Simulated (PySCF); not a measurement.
C₅H₇GaS: excited-state calculation

The run: excited-state calculation of C₅H₇GaS, SMILES Cc1cs[c]([GaH2])c1. Method and program: TDA KT2/6-31G*, vertical, gas phase, core orbitals frozen in the response (PySCF 2.14.0).

The geometry comes from this level: GFN2-xTB. It belongs to a series of runs on one base structure; here: KT2/6-31G*; 6 states, TDA.

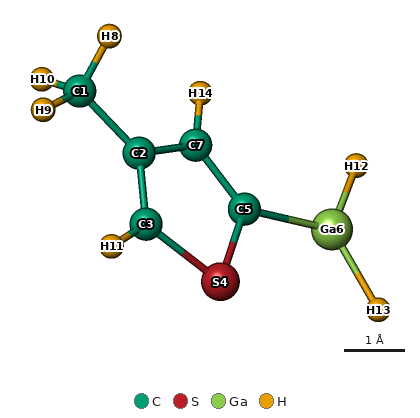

Fig. 1: The structure as given in the input (ball-and-stick view, seen at a tilt; atoms are numbered from 1 in the order of the input). Sticks mark near contacts. Bond lengths as drawn: C–C 1.36 to 1.49 Å, C–Ga 1.98 Å, C–H 1.07 to 1.09 Å, C–S 1.72 to 1.74 Å and Ga–H 1.57 Å.

**The input**
```
{"job": {"kind": "uv", "xc": "KT2", "basis": "6-31G*", "nstates": 6, "ntriplets": 0, "tda": true}, "charge": 0, "multiplicity": 1}
C     -2.265046     0.804351     0.325905
C     -1.034451     0.037008    -0.030682
C     -1.022340    -1.154816    -0.687955
S      0.566169    -1.758769    -0.941119
C      1.266757    -0.377259    -0.143987
Ga     3.237281    -0.266190     0.014753
C      0.279452     0.472548     0.276102
H     -2.317035     0.954583     1.403398
H     -3.156515     0.273298     0.002738
H     -2.247161     1.784007    -0.150253
H     -1.861463    -1.720727    -1.042674
H      3.916127     0.955436     0.734508
H      4.144013    -1.399202    -0.579820
H      0.493534     1.395259     0.796921
```

The first line tells a small driver script what to run in PySCF; the rest is the geometry in Å.

Run on 1 CPU thread, shared host.

Run as:
```bash
OMP_NUM_THREADS=1 python <driver script> task.json out
```

**Log**
```
coarse grid: 56936 points
cycle   1  E = -2532.1767821556  dE =  3.852e-01  |g| = 5.542e-01  |ddm| = 3.970e+00
cycle   2  E = -2531.7643176402  dE =  4.125e-01  |g| = 1.250e+00  |ddm| = 2.119e+00
cycle   3  E = -2532.2495048553  dE = -4.852e-01  |g| = 2.010e-01  |ddm| = 1.838e+00
cycle   4  E = -2532.2624187155  dE = -1.291e-02  |g| = 8.225e-02  |ddm| = 3.784e-01
cycle   5  E = -2532.2637067635  dE = -1.288e-03  |g| = 4.921e-02  |ddm| = 1.372e-01
cycle   6  E = -2532.2642975285  dE = -5.908e-04  |g| = 1.704e-02  |ddm| = 6.670e-02
cycle   7  E = -2532.2643906427  dE = -9.311e-05  |g| = 6.356e-03  |ddm| = 3.083e-02
cycle   8  E = -2532.2644023091  dE = -1.167e-05  |g| = 1.251e-03  |ddm| = 8.792e-03
cycle   9  E = -2532.2644026604  dE = -3.514e-07  |g| = 6.271e-04  |ddm| = 1.812e-03
final grid: 118680 points
cycle  10  E = -2532.2643808892  dE =  3.341e-07  |g| = 1.303e-03  |ddm| = 2.053e-03
cycle  11  E = -2532.2643787675  dE =  2.122e-06  |g| = 3.027e-03  |ddm| = 4.434e-03
cycle  12  E = -2532.2643812804  dE = -2.513e-06  |g| = 4.370e-04  |ddm| = 3.493e-03
cycle  13  E = -2532.2643813353  dE = -5.494e-08  |g| = 4.997e-05  |ddm| = 5.461e-04
cycle  14  E = -2532.2643813360  dE = -6.794e-10  |g| = 8.494e-06  |ddm| = 6.004e-05
```

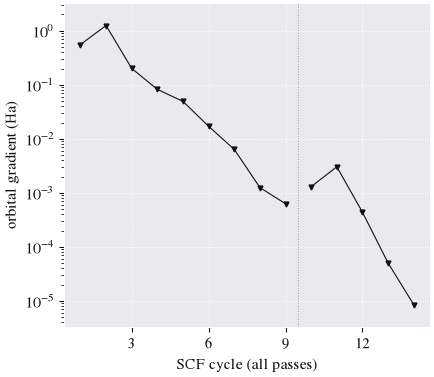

Fig. 2: Convergence of the self-consistent field: orbital gradient against the SCF cycle. The dotted line marks the change from a coarse to the final integration grid. The first 9 cycles use a coarse grid, the final grid takes over at cycle 10, and the field converges after 14 cycles in all.

```
converged SCF energy = -2532.2643813360

Static polarisability (au): isotropic 98.885, principal 50.826 99.767 146.060

Singlet excitations
state   eV       nm        f      main configurations
  1   3.7609    329.7   0.06450   H-1->L 0.48, H->L 0.46
  2   4.0590    305.5   0.20550   H->L 0.47, H-1->L 0.44
  3   4.9144    252.3   0.00025   H-2->L 0.98
  4   4.9615    249.9   0.00132   H-3->L 0.98
  5   5.7058    217.3   0.00526   H->L+2 0.99
  6   5.8846    210.7   0.00045   H-4->L 0.99
```

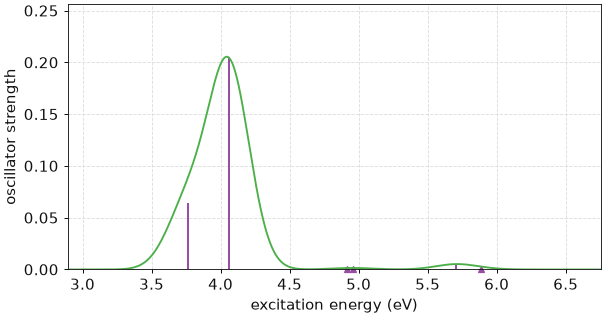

Fig. 3: Computed excitations as sticks (degenerate states added up, dark ones marked on the axis), with a Gaussian envelope of 0.35 eV full width at half maximum, scaled to the tallest. Of the 6 states the lowest lies at 3.76 eV (f = 0.065); the strongest line is at 4.06 eV, or 305 nm (f = 0.205).

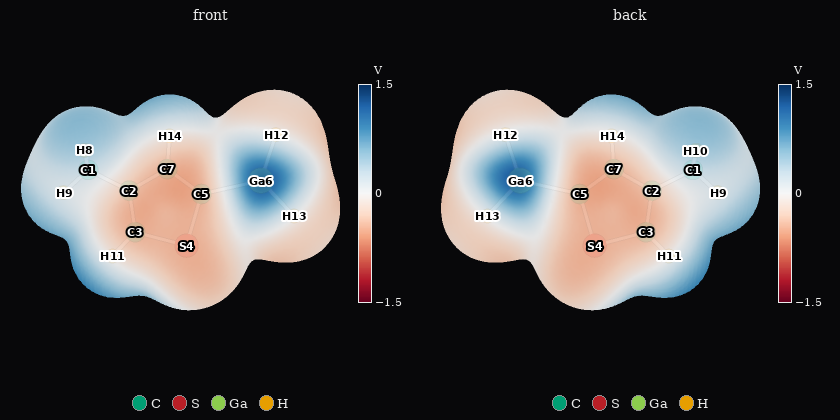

Fig. 4: The electrostatic potential painted on the density surface at 0.001 e/bohr³, seen face on and from behind; the colour scale runs from red (negative) to blue (positive). A positive charge is drawn to the negative regions and a negative charge to the positive ones. Its dipole moment is 1.96 D.

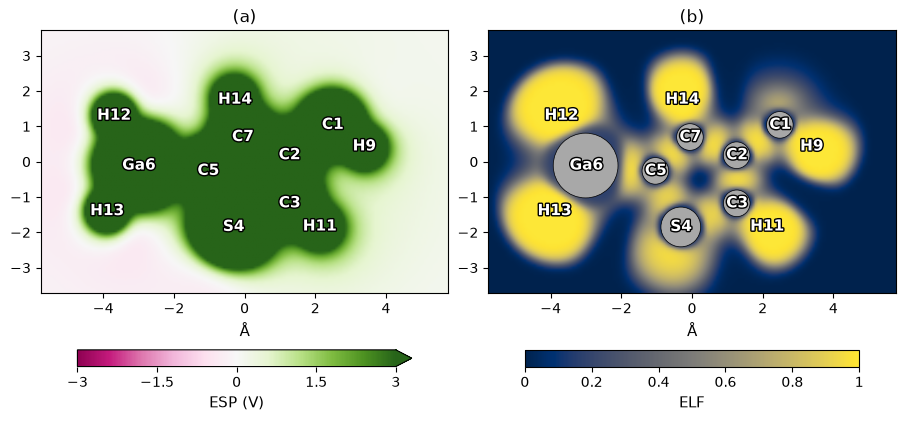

Fig. 5: (a) electrostatic potential; (b) electron localisation function on the plane of atoms C2, C1 and H9. Grey discs, where drawn, cover atomic cores. Atoms in the plane: C, S, Ga and H. C–C (1.36 Å): the ELF peaks at about 0.95 between the atoms (localised, shared-pair bonding). C–Ga (1.98 Å): the ELF peaks at about 0.95 in the valence shell of C, 0.7 Å from its nucleus, and is about 0.45 at the midpoint. C–H (1.07 Å): the ELF climbs to about 1 towards the hydrogen, as it does in any bond to H; a covalent bond by its length.

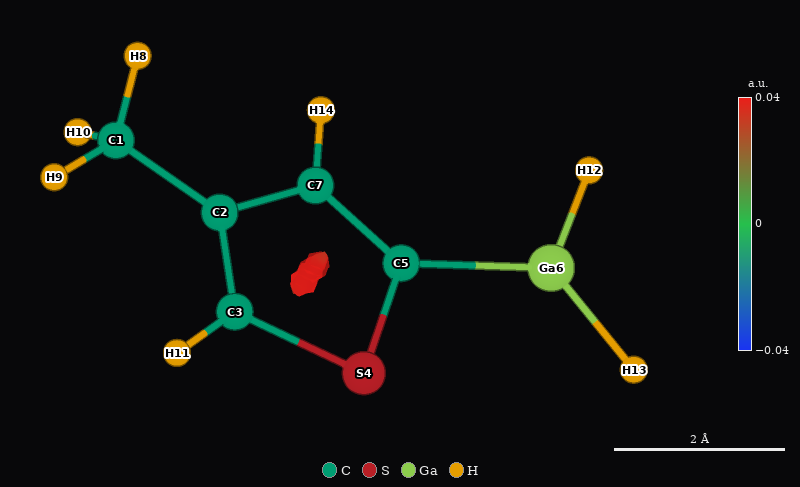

Fig. 6: Non-covalent interaction (NCI) plot: the surface where the reduced density gradient is 0.4, for densities under 0.05 a.u., coloured by sign(λ₂)ρ; seen at a tilt.

**Results in brief**

- outcome: converged
- total energy: −2532.264381 hartree
- HOMO: −5.70 eV
- LUMO: −2.43 eV
- dipole moment: 1.96 D
- mean polarisability: 98.88 a.u.
- lowest excitation: 3.76 eV
- wall time: 25 s
- peak memory: 0.51 GiB

**Notes**

Settings chosen away from the usual ones: KT2/6-31G*; 6 states, TDA. Spin–orbit coupling is left out, which matters for the heavy atoms.

Hardware used: one thread of Arm Neoverse V2. The machine was shared with other jobs.
